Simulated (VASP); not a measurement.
# MgI2: band edges, masses and strain, part 6 of 8

Wanted: where the band edges of MgI2 lie, how heavy the carriers are and how strain moves the gap. The cell is generated by rule, not measured, and may not be a known phase.

VASP 6.6.1, plane waves and PAW; the level of theory is named at each step.

So far, least gap on mesh and path (eV): step 3 (bands on a dense mesh, PBE) 0.342; step 5 (bands with spin-orbit coupling, PBE, spin-orbit coupling) 0.356; step 8 (bands on the mesh of the strain series, PBE) 0.342.

### Step 10. Bands of the strained cell, strain hydrostatic -0.5 %

Level of this step: PBE; plane waves and PAW (Mg, I); invented cell (VASP).

The gap is read at the strained, relaxed geometry.

Input file INCAR:

```
SYSTEM = MgI2
PREC = Accurate
ENCUT = 400
EDIFF = 1E-06
NELM = 100
ISMEAR = 0
SIGMA = 0.02
LREAL = .FALSE.
ALGO = Normal
GGA = PE
NBANDS = 21
LORBIT = 11
LWAVE = .FALSE.
LCHARG = .FALSE.
KPAR = 4
ISIF = 2
```

Input file POSCAR:

```
MgI2
1.0
    0.0000000000      3.4890570500      3.4890570500
    3.4890570500      0.0000000000      3.4890570500
    3.4890570500      3.4890570500      0.0000000000
Mg I
1 2
Direct
    0.0000000000      0.0000000000      0.0000000000
    0.2500000000      0.2500000000      0.2500000000
    0.7500000000      0.7500000000      0.7500000000
```

Input file KPOINTS:

```
Automatic mesh
0
Gamma
8 8 8
0 0 0
```

Input file KPOINTS_OPT:

```
Line mode
16
Line-mode
Reciprocal
  0.00000000   0.00000000   0.00000000 GAMMA
  0.50000000   0.00000000   0.50000000 X

  0.50000000   0.00000000   0.50000000 X
  0.50000000   0.25000000   0.75000000 W

  0.50000000   0.25000000   0.75000000 W
  0.37500000   0.37500000   0.75000000 K

  0.37500000   0.37500000   0.75000000 K
  0.00000000   0.00000000   0.00000000 GAMMA

  0.00000000   0.00000000   0.00000000 GAMMA
  0.50000000   0.50000000   0.50000000 L

  0.50000000   0.50000000   0.50000000 L
  0.62500000   0.25000000   0.62500000 U

  0.62500000   0.25000000   0.62500000 U
  0.50000000   0.25000000   0.75000000 W

  0.50000000   0.25000000   0.75000000 W
  0.50000000   0.50000000   0.50000000 L

  0.50000000   0.50000000   0.50000000 L
  0.37500000   0.37500000   0.75000000 K

  0.62500000   0.25000000   0.62500000 U
  0.50000000   0.00000000   0.50000000 X
```

PAW data sets: Mg and I (PBE family, release 64).

The run is started by

```
$ mpirun -np 4 vasp_std
```

Output:

```text
[... set-up lines as in an earlier step ...]
 entering main loop
       N       E                     dE             d eps       ncg     rms          rms(c)
DAV:   1     0.616835389234E+02    0.61684E+02   -0.47271E+03  1226   0.487E+02
DAV:   2    -0.182876997530E+01   -0.63512E+02   -0.57414E+02  1514   0.102E+02
DAV:   3    -0.602043263546E+01   -0.41917E+01   -0.41635E+01  1537   0.273E+01
DAV:   4    -0.609066933044E+01   -0.70237E-01   -0.70228E-01  1644   0.405E+00
DAV:   5    -0.609110912862E+01   -0.43980E-03   -0.43979E-03  1518   0.272E-01    0.725E+00
DAV:   6    -0.585594631788E+01    0.23516E+00   -0.12496E-01  1366   0.152E+00    0.454E+00
DAV:   7    -0.580421275887E+01    0.51734E-01   -0.14712E-01  1381   0.158E+00    0.112E+00
DAV:   8    -0.580274793419E+01    0.14648E-02   -0.14477E-02  1358   0.524E-01    0.244E-01
DAV:   9    -0.580277046703E+01   -0.22533E-04   -0.59453E-04  1441   0.131E-01    0.768E-02
DAV:  10    -0.580280839047E+01   -0.37923E-04   -0.71678E-05  1373   0.398E-02    0.167E-02
DAV:  11    -0.580283326837E+01   -0.24878E-04   -0.31703E-05  1343   0.240E-02    0.263E-02
DAV:  12    -0.580283247754E+01    0.79082E-06   -0.35625E-06  1482   0.795E-03
   1 F= -.58028325E+01 E0= -.58028325E+01  d E =-.144990E-16
 Start KPOINTS_OPT (optional k-point list driver)
k-point batch [1-29\160]
       N       E                     dE             ncg
DAV:   1     0.200023618299E+04   -0.69849E+04     1234
DAV:   2     0.255375134961E+03   -0.17449E+04     1568
DAV:   3     0.133333270712E+03   -0.12204E+03     1498
DAV:   4     0.131320244456E+03   -0.20130E+01     1608
DAV:   5     0.131298266706E+03   -0.21978E-01     1513
DAV:   6     0.131297350815E+03   -0.91589E-03     1654
DAV:   7     0.131297331064E+03   -0.19751E-04     1348
DAV:   8     0.131297330112E+03   -0.95269E-06     1080
[...]
k-point batch [146-160\160]
       N       E                     dE             ncg
DAV:   1     0.633332193548E+04   -0.51694E+04      638
DAV:   2     0.544528971461E+04   -0.88803E+03      811
DAV:   3     0.537747687491E+04   -0.67813E+02      756
DAV:   4     0.537636118148E+04   -0.11157E+01      802
DAV:   5     0.537634736138E+04   -0.13820E-01      761
DAV:   6     0.537634681662E+04   -0.54476E-03      827
DAV:   7     0.537634680442E+04   -0.12200E-04      715
DAV:   8     0.537634680384E+04   -0.57988E-06      545
```

Wall time 41 s (4 MPI ranks of AMD EPYC 7R43, shared host); peak memory 0.75 GiB; 2.7 min of CPU time.

Parts of OUTCAR (step 10):

```text
   NELECT =      16.0000    total number of electrons

 E-fermi :   6.0550

 k-point     1 :       0.0000    0.0000    0.0000
  band No.  band energies     occupation
    ...
      4       1.7186      2.00000
      5       1.7186      2.00000
      6       4.2652      2.00000
      7       4.2652      2.00000
      8       4.2652      2.00000
      9       7.0095      0.00000
     10       8.2087      0.00000
     11       8.2087      0.00000
     12       8.2087      0.00000
     13      10.1979      0.00000
    ...

  Total        5.8105567      5.8105567      5.8105567      0.0000000      0.0000000      0.0000000
  in kB      109.5908054    109.5908054    109.5908054      0.0000000      0.0000000      0.0000000
  external PRESSURE =     109.5908054 kB  Pullay stress =       0.0000000 kB

 POSITION                                       TOTAL-FORCE (eV/Angst)
 -----------------------------------------------------------------------------------
      0.00000      0.00000      0.00000        -0.000000      0.000000     -0.000000
      1.74453      1.74453      1.74453         0.000000      0.000000      0.000000
      5.23359      5.23359      5.23359        -0.000000     -0.000000     -0.000000
 -----------------------------------------------------------------------------------
    total drift:                               -0.000000     -0.000000      0.000000

  FREE ENERGIE OF THE ION-ELECTRON SYSTEM (eV)
  ---------------------------------------------------
  free  energy   TOTEN  =        -5.8028324775 eV

  energy  without entropy=       -5.8028324775  energy(sigma->0) =       -5.80283248

[... 10 parts as in an earlier step ...]

[... 7 further parts left out ...]
```

Numbers from this step:

```yaml
bands: 21
least_gap_on_mesh_and_path: 0.2690 eV
least_direct_gap_on_mesh_and_path: 0.2691 eV
valence_top_at_k: 0.5, 0, 0.5
```

Electronic bands along the path, in eV, zero at the valence-band top; v1 is the highest filled band, c1 the lowest empty one:

| point | v4 | v3 | v2 | v1 | c1 | c2 | c3 | c4 |
| --- | --- | --- | --- | --- | --- | --- | --- | --- |
| Γ | -4.23 | -1.68 | -1.68 | -1.68 | 1.06 | 2.26 | 2.26 | 2.26 |
| X | -5.28 | -0.78 | -0.78 | 0.00 | 0.27 | 4.36 | 6.20 | 6.61 |
| W | -3.47 | -3.47 | -0.53 | -0.31 | 1.72 | 3.19 | 5.63 | 5.63 |
| K | -4.94 | -1.76 | -1.58 | -0.26 | 1.31 | 4.55 | 5.12 | 5.79 |
| Γ | -4.23 | -1.68 | -1.68 | -1.68 | 1.06 | 2.26 | 2.26 | 2.26 |
| L | -3.64 | -3.51 | -3.35 | -3.35 | 3.14 | 4.92 | 4.92 | 5.64 |
| U | -4.94 | -1.76 | -1.58 | -0.26 | 1.31 | 4.55 | 5.12 | 5.79 |
| W | -3.47 | -3.47 | -0.53 | -0.31 | 1.72 | 3.19 | 5.63 | 5.63 |
| L | -3.64 | -3.51 | -3.35 | -3.35 | 3.14 | 4.92 | 4.92 | 5.64 |
| K | -4.94 | -1.76 | -1.58 | -0.26 | 1.31 | 4.55 | 5.12 | 5.79 |
| jump to U | -4.94 | -1.76 | -1.58 | -0.26 | 1.31 | 4.55 | 5.12 | 5.79 |
| X | -5.28 | -0.78 | -0.78 | 0.00 | 0.27 | 4.36 | 6.20 | 6.61 |

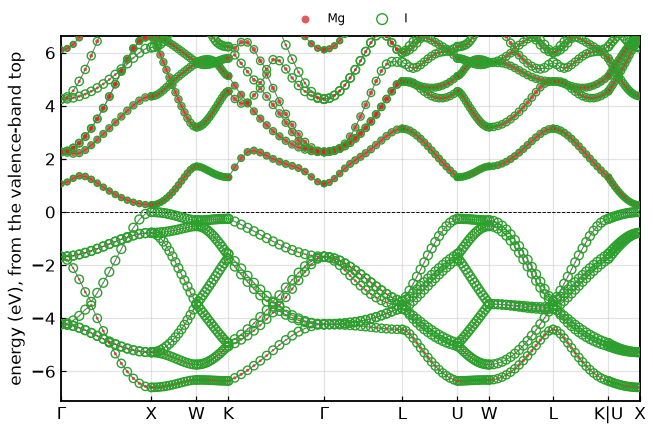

Electronic bands along the path; dots are coloured as in the legend, and their area grows with the weight.

Between step 8 and this run (strain hydrostatic -0.5 %) the value for the least gap on mesh and path moves from 0.342 eV to 0.269 eV.

### Step 11. Strained cell, atoms relaxed, strain hydrostatic 0.5 %

Edit INCAR of step 10 so:

```diff
@@ -10,3 +10,3 @@
 GGA = PE
-NBANDS = 21
+NBANDS = 14
 LORBIT = 11
@@ -15,2 +15,5 @@
 KPAR = 4
+IBRION = 2
+NSW = 30
 ISIF = 2
+EDIFFG = -0.003
```

Input file POSCAR:

```
MgI2
1.0
    0.0000000000      3.5241229500      3.5241229500
    3.5241229500      0.0000000000      3.5241229500
    3.5241229500      3.5241229500      0.0000000000
Mg I
1 2
Direct
    0.0000000000      0.0000000000      0.0000000000
    0.2500000000      0.2500000000      0.2500000000
    0.7500000000      0.7500000000      0.7500000000
```

KPOINTS is that of step 10.

The run is started by

```
$ mpirun -np 4 vasp_std
```

Output:

```text
[... set-up lines as in an earlier step ...]
 entering main loop
       N       E                     dE             d eps       ncg     rms          rms(c)
DAV:   1     0.669888886824E+02    0.66989E+02   -0.51147E+03   820   0.735E+02
DAV:   2    -0.122757824762E+01   -0.68216E+02   -0.62132E+02  1080   0.129E+02
DAV:   3    -0.617814088840E+01   -0.49506E+01   -0.49207E+01  1040   0.398E+01
DAV:   4    -0.626745492045E+01   -0.89314E-01   -0.89308E-01  1114   0.651E+00
[...]
DAV:  10    -0.596272803389E+01   -0.39514E-04   -0.57391E-05   934   0.489E-02    0.161E-02
DAV:  11    -0.596275524453E+01   -0.27211E-04   -0.32714E-05   908   0.341E-02    0.182E-02
DAV:  12    -0.596275555357E+01   -0.30904E-06   -0.23687E-06  1014   0.886E-03
   1 F= -.59627556E+01 E0= -.59627556E+01  d E =-.596276E+01
[...]
reached required accuracy - stopping structural energy minimisation
```

It took 12 s on 4 MPI ranks; peak memory 0.72 GiB.

Parts of OUTCAR (step 11):

```text
  Total        4.8511127      4.8511127      4.8511127      0.0000000     -0.0000000     -0.0000000
  in kB       88.7909684     88.7909684     88.7909684      0.0000000     -0.0000000     -0.0000000
  external PRESSURE =      88.7909684 kB  Pullay stress =       0.0000000 kB

 POSITION                                       TOTAL-FORCE (eV/Angst)
 -----------------------------------------------------------------------------------
      0.00000      0.00000      0.00000         0.000000      0.000000      0.000000
      1.76206      1.76206      1.76206         0.000000      0.000000      0.000000
      5.28618      5.28618      5.28618        -0.000000     -0.000000     -0.000000
 -----------------------------------------------------------------------------------
    total drift:                                0.000000      0.000000      0.000000

  FREE ENERGIE OF THE ION-ELECTRON SYSTEM (eV)
  ---------------------------------------------------
  free  energy   TOTEN  =        -5.9627555536 eV

  energy  without entropy=       -5.9627555536  energy(sigma->0) =       -5.96275555

[... 2 parts as in an earlier step ...]

[... 2 further parts left out ...]
[key lines of the parts left out:]
E-fermi :   5.6531
```

The forces vanish from the start, and no atom moves.

### Step 12. Bands of the strained cell, strain hydrostatic 0.5 %

Edit INCAR of step 11 so:

```diff
@@ -10,3 +10,3 @@
 GGA = PE
-NBANDS = 14
+NBANDS = 21
 LORBIT = 11
@@ -15,5 +15,2 @@
 KPAR = 4
-IBRION = 2
-NSW = 30
 ISIF = 2
-EDIFFG = -0.003
```

POSCAR is that of step 11.

KPOINTS is that of step 11.

KPOINTS_OPT is that of step 10.

The run is started by

```
$ mpirun -np 4 vasp_std
```

Output:

```text
[... set-up lines as in an earlier step ...]
 entering main loop
       N       E                     dE             d eps       ncg     rms          rms(c)
DAV:   1     0.632096940026E+02    0.63210E+02   -0.47938E+03  1226   0.488E+02
DAV:   2    -0.155723713410E+01   -0.64767E+02   -0.57602E+02  1531   0.101E+02
DAV:   3    -0.618527230962E+01   -0.46280E+01   -0.45933E+01  1568   0.282E+01
DAV:   4    -0.626741405512E+01   -0.82142E-01   -0.82130E-01  1614   0.426E+00
[...]
DAV:  10    -0.596273199601E+01   -0.22650E-04   -0.74890E-05  1413   0.413E-02    0.206E-02
DAV:  11    -0.596275607058E+01   -0.24075E-04   -0.31055E-05  1328   0.238E-02    0.270E-02
DAV:  12    -0.596275545515E+01    0.61543E-06   -0.27572E-06  1463   0.688E-03
   1 F= -.59627555E+01 E0= -.59627555E+01  d E =-.390210E-26
 Start KPOINTS_OPT (optional k-point list driver)
k-point batch [1-29\160]
       N       E                     dE             ncg
DAV:   1     0.189848884393E+04   -0.67521E+04     1234
DAV:   2     0.143604924982E+03   -0.17549E+04     1544
DAV:   3     0.139311512966E+02   -0.12967E+03     1536
DAV:   4     0.117651702145E+02   -0.21660E+01     1594
DAV:   5     0.117395180743E+02   -0.25652E-01     1506
DAV:   6     0.117384366345E+02   -0.10814E-02     1642
DAV:   7     0.117384118075E+02   -0.24827E-04     1362
DAV:   8     0.117384105458E+02   -0.12616E-05     1095
DAV:   9     0.117384104851E+02   -0.60773E-07      920
[...]
k-point batch [146-160\160]
       N       E                     dE             ncg
DAV:   1     0.686574339130E+04   -0.51995E+04      638
DAV:   2     0.598996025855E+04   -0.87578E+03      807
DAV:   3     0.592785369338E+04   -0.62107E+02      786
DAV:   4     0.592683808267E+04   -0.10156E+01      811
DAV:   5     0.592683117499E+04   -0.69077E-02      792
DAV:   6     0.592683091991E+04   -0.25507E-03      828
DAV:   7     0.592683091454E+04   -0.53786E-05      701
DAV:   8     0.592683091428E+04   -0.25970E-06      511
```

Run time: 1.7 min. Hardware: 4 MPI ranks; peak memory 0.86 GiB; 6.6 min of CPU time.

Parts of OUTCAR (step 12):

```text
  Total        4.8524955      4.8524955      4.8524955      0.0000000      0.0000000      0.0000000
  in kB       88.8162787     88.8162787     88.8162787      0.0000000      0.0000000      0.0000000
  external PRESSURE =      88.8162787 kB  Pullay stress =       0.0000000 kB

 POSITION                                       TOTAL-FORCE (eV/Angst)
 -----------------------------------------------------------------------------------
      0.00000      0.00000      0.00000         0.000000      0.000000     -0.000000
      1.76206      1.76206      1.76206         0.000000     -0.000000     -0.000000
      5.28618      5.28618      5.28618        -0.000000      0.000000      0.000000
 -----------------------------------------------------------------------------------
    total drift:                                0.000000      0.000000      0.000000

  FREE ENERGIE OF THE ION-ELECTRON SYSTEM (eV)
  ---------------------------------------------------
  free  energy   TOTEN  =        -5.9627554551 eV

  energy  without entropy=       -5.9627554551  energy(sigma->0) =       -5.96275546

[... 2 parts as in an earlier step ...]

[... 1 further part left out ...]
[key lines of the parts left out:]
E-fermi :   5.6835
```

The run ends at a pressure of 8.88 GPa.

### Step 13. Strained cell, atoms relaxed, strain along x -0.5 %

Edit INCAR of step 12 so:

```diff
@@ -10,3 +10,3 @@
 GGA = PE
-NBANDS = 21
+NBANDS = 14
 LORBIT = 11
@@ -15,2 +15,5 @@
 KPAR = 4
+IBRION = 2
+NSW = 30
 ISIF = 2
+EDIFFG = -0.003
```

Input file POSCAR:

```
MgI2
1.0
    0.0000000000      3.5065900000      3.5065900000
    3.4890570500      0.0000000000      3.5065900000
    3.4890570500      3.5065900000      0.0000000000
Mg I
1 2
Direct
    0.0000000000      0.0000000000      0.0000000000
    0.2500000000      0.2500000000      0.2500000000
    0.7500000000      0.7500000000      0.7500000000
```

KPOINTS is that of step 12.

The run is started by

```
$ mpirun -np 4 vasp_std
```

Output:

```text
[... set-up lines as in an earlier step ...]
 entering main loop
       N       E                     dE             d eps       ncg     rms          rms(c)
DAV:   1     0.673443749056E+02    0.67344E+02   -0.51680E+03  1652   0.739E+02
DAV:   2    -0.126599149653E+01   -0.68610E+02   -0.61243E+02  2182   0.129E+02
DAV:   3    -0.606510540374E+01   -0.47991E+01   -0.47719E+01  2146   0.394E+01
DAV:   4    -0.615197802500E+01   -0.86873E-01   -0.86867E-01  2358   0.638E+00
[...]
DAV:  10    -0.585877325812E+01   -0.42570E-04   -0.54605E-05  1992   0.477E-02    0.152E-02
DAV:  11    -0.585880150205E+01   -0.28244E-04   -0.34984E-05  1844   0.351E-02    0.190E-02
DAV:  12    -0.585880165327E+01   -0.15122E-06   -0.26257E-06  2112   0.925E-03
   1 F= -.58588017E+01 E0= -.58588017E+01  d E =-.585880E+01
[...]
reached required accuracy - stopping structural energy minimisation
```

The job ended after 22 s (4 MPI ranks; peak memory 0.7 GiB; 83 s of CPU time).

OUTCAR, selected parts (step 13):

```text
  Total        5.7605439      5.3441531      5.3441531     -0.0000000      0.0000000      0.0000000
  in kB      107.5637726     99.7887148     99.7887148     -0.0000000      0.0000000      0.0000000
  external PRESSURE =     102.3804007 kB  Pullay stress =       0.0000000 kB

 POSITION                                       TOTAL-FORCE (eV/Angst)
 -----------------------------------------------------------------------------------
      0.00000      0.00000      0.00000         0.000000      0.000000     -0.000000
      1.74453      1.75330      1.75330        -0.000000     -0.000000     -0.000000
      5.23359      5.25989      5.25989        -0.000000      0.000000      0.000000
 -----------------------------------------------------------------------------------
    total drift:                               -0.000000     -0.000000      0.000000

  FREE ENERGIE OF THE ION-ELECTRON SYSTEM (eV)
  ---------------------------------------------------
  free  energy   TOTEN  =        -5.8588016533 eV

  energy  without entropy=       -5.8588016533  energy(sigma->0) =       -5.85880165

[... 1 part as in an earlier step ...]

[... 3 further parts left out ...]
[key lines of the parts left out:]
E-fermi :   5.9576
```

The run keeps the 16 symmetry operations of its start, so it cannot find a distortion of lower symmetry.

The forces vanish from the start, and no atom moves.

(Continued in part 7 of 8.)

[Lines on the potential files, build, host, timing and source positions are cut from VASP's logs without a mark.]

[Logs are printed without paths, hosts, clocks, repeated set-up lines and the standing remarks that a program may print on its own settings, such as how far it seeks lower states.]

[Hosts, paths, dates, database ids (printed as entryN), source tags and the programs' standing remarks are cut or masked in the printed files.]

[In band tables of VASP the shares of atoms and orbitals are scaled to a sum of 1 inside the atoms' spheres.]
